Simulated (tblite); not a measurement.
```xyz
20
charge 0, multiplicity 1
B     3.4509    0.4851    0.7237
N     2.2945    0.3229   -0.1592
C     1.3667    0.2349   -0.8363
C     0.1940    0.0967   -1.6449
C    -0.8454   -0.8318   -0.9745
O    -1.0892   -1.9172   -1.4541
N    -1.4426   -0.3477    0.1294
C    -1.1920    0.9602    0.6916
C    -2.4713   -1.1401    0.7695
H     4.1891    1.2333    0.1607
H     3.0084    0.9449    1.7342
H     3.9110   -0.6036    0.8688
H     0.4647   -0.3715   -2.5957
H    -0.2471    1.0780   -1.8396
H    -0.1245    1.1551    0.7918
H    -1.6358    0.9984    1.6840
H    -1.6456    1.7505    0.0849
H    -2.5755   -2.0721    0.2181
H    -3.4228   -0.6050    0.7586
H    -2.1927   -1.3604    1.8010
```

Work out the structure from the coordinates.

It has 20 atoms: 5 carbon, 11 hydrogen, 1 boron, 2 nitrogen and 1 oxygen (C₅H₁₁BN₂O). Its SMILES string is `[BH3-][N+]#CCC(=O)N(C)C`. It has no ring. Among its groups: amide, B–H bond. This geometry has C1 symmetry. Coordination: 1 B tetrahedral; 1 N linear; 1 C linear; 3 C tetrahedral; 1 C trigonal planar; 1 N trigonal planar.

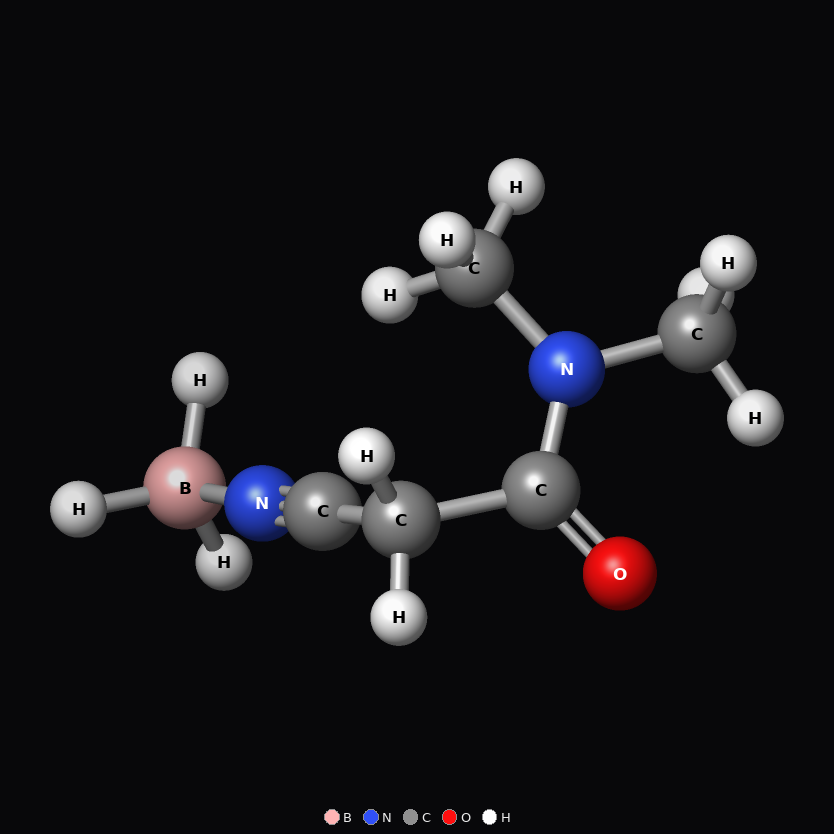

Figure made from data computed with tblite.

Time and hardware: the GFN2-xTB harmonic vibrations run behind this (20 atoms in its input) needed 0.65 s of wall time on one thread of Intel Xeon Platinum 8581C, with a peak memory of 0.18 GiB. The host was shared with other jobs.
